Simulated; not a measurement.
The input:

```
crystal:
  lattice:
    - [7.852711, 0.0, 0.0]
    - [0.0, 3.737607, 0.0]
    - [-1.323696, 0.0, 10.143397]
  atoms:
    - { symbol: Tl, position: [0.06445, 0.25, 0.65805] }
    - { symbol: Tl, position: [0.93555, 0.75, 0.34195] }
    - { symbol: Tl, position: [0.74973, 0.25, 0.00293] }
    - { symbol: Tl, position: [0.25027, 0.75, 0.99707] }
    - { symbol: Hf, position: [0.4096, 0.25, 0.33423] }
    - { symbol: Hf, position: [0.5904, 0.75, 0.66577] }
    - { symbol: S, position: [0.13036, 0.25, 0.19044] }
    - { symbol: S, position: [0.86964, 0.75, 0.80956] }
    - { symbol: S, position: [0.45271, 0.25, 0.78917] }
    - { symbol: S, position: [0.54729, 0.75, 0.21083] }
    - { symbol: S, position: [0.69076, 0.25, 0.51355] }
    - { symbol: S, position: [0.30924, 0.75, 0.48645] }
  symmetry: { tolerance: 0.0003 }
kpoints:
  mp_grid: { grid: [4, 7, 3], shift: [0, 0, 0] }
  band_path:
    path:
      - [0.0, 0.0, 0.0]
      - [0.0, 0.5, 0.0]
      - [0.0, 0.5, 0.5]
      - [0.0, 0.0, 0.5]
      - [0.0, 0.0, 0.0]
      - [-0.5, 0.0, 0.5]
      - [-0.5, 0.5, 0.5]
      - [0.0, 0.5, 0.0]
      - [-0.5, 0.5, 0.0]
      - [-0.5, 0.0, 0.0]
      - [0.0, 0.0, 0.0]
    npoints: 6
magnetization:
  spin_polarized: false
scf:
  occupations: { method: cold, width: 0.2555 }
  lower_state_search: "off"
  max_iter: 200
hamiltonian:
  pseudopotentials: { kind: paw }
  xc: pbe
basis:
  ecutwfc: 420
  fft_grid_basis: typed
output:
  forces: true
  stress: true
  eigenvalues: true
  populations: true
  elf: true
  write_potential: true
  volumetric_format: npy
  dos:
    e_range: [-12, 8]
    de: 0.05
    projected: { site_lists: { Hf: [Hf], S: [S], Tl: [Tl] } }
checkpoint:
  read: saved_state
```

What does the calculation give for the electronic structure? The path is Γ–Z–D–B–Γ–A–E–Z–C2–Y2–Γ.

The material is gapped. The gap along this path is 0.80 eV, from the valence-band top at A to the conduction-band bottom at Γ; the smallest direct gap, at A, is only slightly larger at 0.81 eV. The top valence level at A is a single band, not degenerate (spin aside). The direct gaps are 0.81 eV at A, 1.20 eV at Y2 and 1.42 eV at Γ.

The structure was built from a prototype or by substitution, so it need not be a known phase. The atoms aren't at rest in this cell (largest force 0.4 eV/Å), so the relaxed material can differ. Spin-orbit coupling is left out, which matters for Tl and Hf.

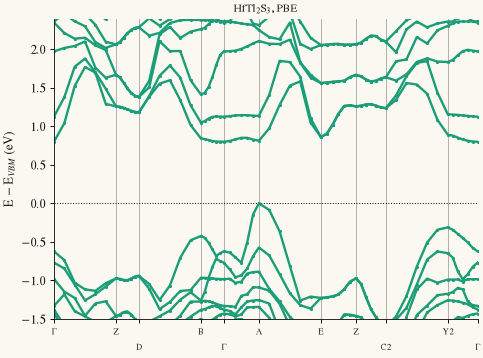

Band structure. Energies are counted from the top of the valence band. The path runs straight from each named point to the next. The path has few k points, so lines between them are rough.

Time and hardware: the run behind this (12 atoms in its input) took 50 s (wall time) on one thread (processor not recorded). The program was a development build.
